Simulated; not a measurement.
CmP

```
CELL_PARAMETERS angstrom
3.56031 0.00000 0.00000
0.00000 3.56031 0.00000
0.00000 0.00000 3.56031
ATOMIC_POSITIONS crystal
Cm 0.00000 0.00000 0.00000
P 0.50000 0.50000 0.50000
```

Space group Pm-3m; started from the CsCl prototype, which need not be the ambient phase; changed on purpose from its base cell (volume × 1.040); computed pressure about −3 GPa in this cell; the SCF solution may not be the lowest one; no Hubbard U on the f states and no spin–orbit coupling; spin-polarised.

Level of theory: DFT r2SCAN, scalar-relativistic, plane waves, PAW.

In a PAW calculation such maps are meaningful between the atoms, not at the nuclei.

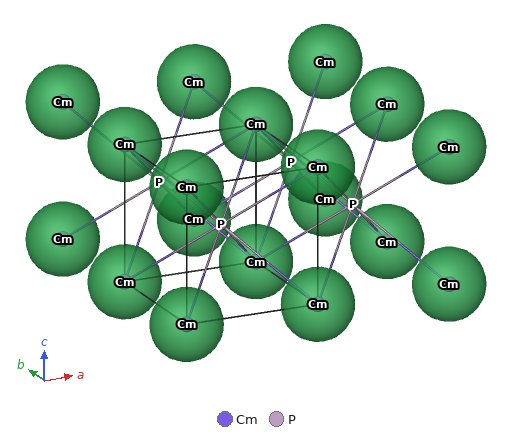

Figure 1. Isosurface of the spin density at +0.4 e/Å³ (green), seen at an oblique angle. Sticks mark near contacts.

### Where is the spin, and how is it ordered?

The spin density sits on Cm: +6.9 μB in one cell of 2 atoms, with smaller moments on P (up to −0.15 μB): parallel moments, as they must be, since the calculation's own cell holds one magnetic site. The cell of the calculation (2 atoms) carries 7.0 μB of net spin moment.

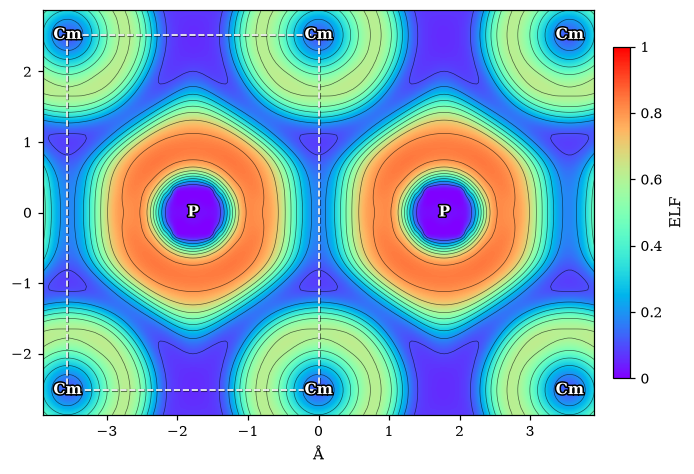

Figure 2. ELF on the (011) plane of the conventional cell.

### Read the bonding off the picture.

- The plane passes through Cm and P nuclei.
- Cm–P (3.08 Å): the ELF peaks at about 0.85 in the valence shell of P, 0.9 Å from its nucleus, and drops to about 0.15 between the two atoms.
- The features right at Cm lie inside the PAW spheres, where the map follows smoothed inner orbitals and isn't to be read closely.

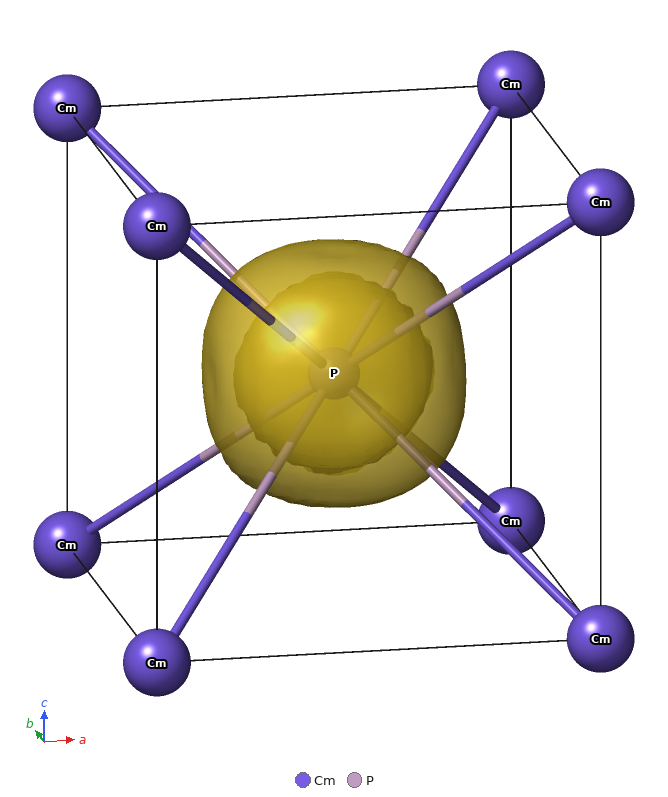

Figure 3. Isosurface of the ELF at 0.8 (yellow), seen slightly off an axis. Core shells and regions of very low density are left out. Sticks mark near contacts.

### Where are the electrons localised?

The surface consists of one region wrapped around P (its valence shell), counted in one cell of 2 atoms. Regions shared between cells count once.

Cost: a run of the r2SCAN single point behind this (2 atoms in its input) took 17 s of wall time on 2 threads (processor not recorded). The program was a development build.
